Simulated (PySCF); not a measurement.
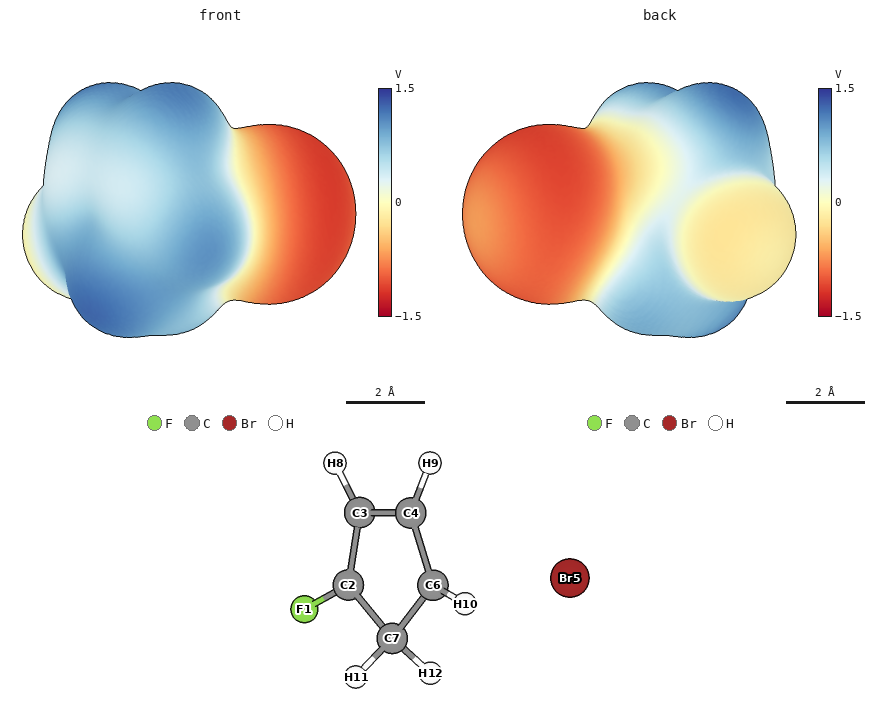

C5H5BrF (doublet). The electrostatic potential painted on the density surface at 0.001 e/bohr³, seen from the front and from behind; the colour scale runs from red (negative) to blue (positive). The bare structure is drawn below in the same view.

Geometry: GFN2-xTB; at this geometry the atoms fall into two loosely joined parts.

The calculation used UKS B3LYP, def2-TZVP-core on Br, pcH-1 on C F H, non-relativistic, mean-field spin-orbit, GIAO (PySCF 2.14.0, density-fitted response routines).

```yaml
atoms:
  - { symbol: F, position_ang: [-1.9245, 1.4493, -0.9817] }
  - { symbol: C, position_ang: [-0.9221, 0.8342, -0.3654] }
  - { symbol: C, position_ang: [0.1980, 1.4071, 0.1303] }
  - { symbol: C, position_ang: [0.9920, 0.3731, 0.7100] }
  - { symbol: Br, position_ang: [1.9063, -1.6612, -1.5755] }
  - { symbol: C, position_ang: [0.3861, -0.8397, 0.5319] }
  - { symbol: C, position_ang: [-0.9311, -0.6366, -0.1426] }
  - { symbol: H, position_ang: [0.4547, 2.4487, 0.1008] }
  - { symbol: H, position_ang: [1.9436, 0.5378, 1.1805] }
  - { symbol: H, position_ang: [0.6807, -1.7727, 0.9736] }
  - { symbol: H, position_ang: [-1.7637, -0.9509, 0.4914] }
  - { symbol: H, position_ang: [-1.0189, -1.1897, -1.0793] }
```

Q: Where is the surface potential most negative and most positive?

A: The most negative region (about −1.1 V) lies over Br5, the most positive (about +1.2 V) over H8 and H11.

Cost: the PySCF run behind this (12 atoms in its input) took 2.1 min of wall time on one thread of Intel Xeon Platinum 8581C, with a peak memory of 1.3 GiB. The host was shared with other jobs, which can slow a run.
